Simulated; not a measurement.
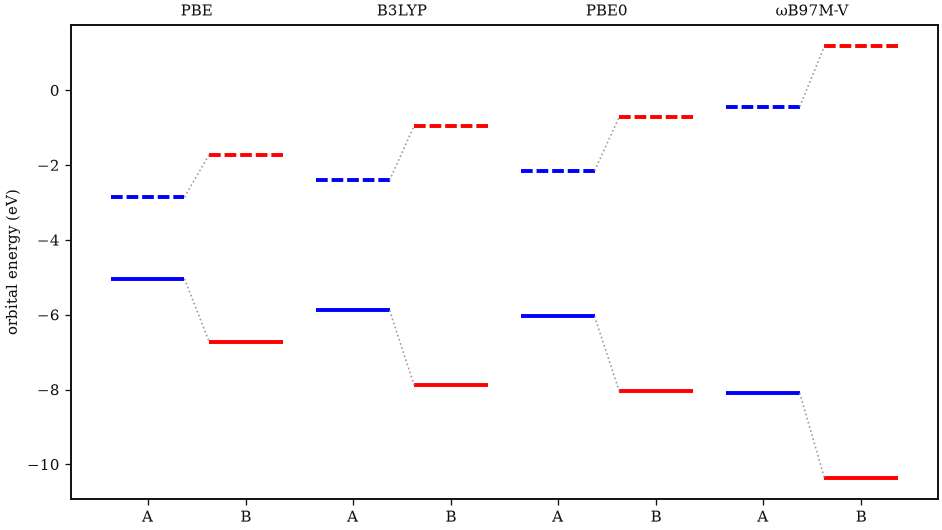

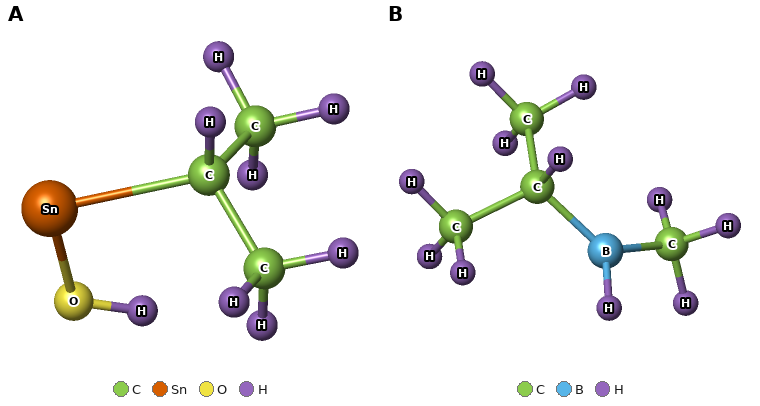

One change: A, C₃H₈OSn (SMILES C[CH](C)[Sn][OH]), becomes B, C₄H₁₁B (SMILES CBC(C)C). SnHO (bound through Sn) on C is replaced by CH₄B (bound through B). HOMO (solid) and LUMO (dashed) computed in def2-TZVPP at PBE0-D4/def2-TZVP geometries, both minima by their frequencies, gas phase. Empty levels above zero depend strongly on the basis.

Question: What does the change do to HOMO and LUMO?

Answer: PBE: the HOMO falls by 1.68 eV, the LUMO rises by 1.13 eV, and the separation goes from 2.18 to 4.99 eV. B3LYP: the HOMO falls by 2.00 eV, the LUMO rises by 1.46 eV, and the separation goes from 3.48 to 6.93 eV. PBE0: the HOMO falls by 2.01 eV, the LUMO rises by 1.44 eV, and the separation goes from 3.89 to 7.34 eV. ωB97M-V: the HOMO falls by 2.26 eV, the LUMO rises by 1.61 eV, and the separation goes from 7.66 to 11.52 eV.

Question: Do the functionals agree on the effect?

Answer: They agree on the direction for both levels; the HOMO shift lies between −2.26 and −1.68 eV and the LUMO shift between 1.13 and 1.61 eV, while the separations themselves differ by up to 6.5 eV between functionals.

Caveats: core potentials past krypton; spin-orbit coupling is left out, and with Sn it can shift these values; one conformer of each flexible molecule.
